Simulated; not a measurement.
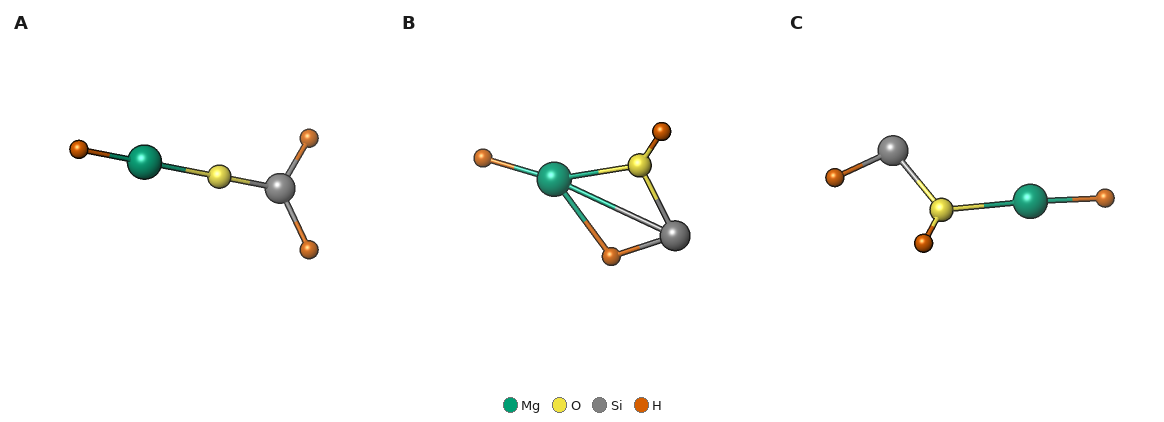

3 stationary structures of one formula. Charge +1, singlet. Geometries: PBE0-D4/def2-TZVP. Electronic energies: B3LYP-D4/def2-TZVPP, without zero-point energy. No frequency run is at hand to confirm each as a minimum.

Rank them by energy, lowest first.

A is lowest; B lies 0.916 eV above it (Cs), C lies 1.127 eV above it (Cs).

Run times: 3 timed runs behind this (B3LYP-D4/def2-TZVPP; inputs of 6 atoms) took 2.7 to 3.1 s of wall time each, on 2 threads of Arm Neoverse N1. The hosts were shared, so the times are rough. The program was a development build.
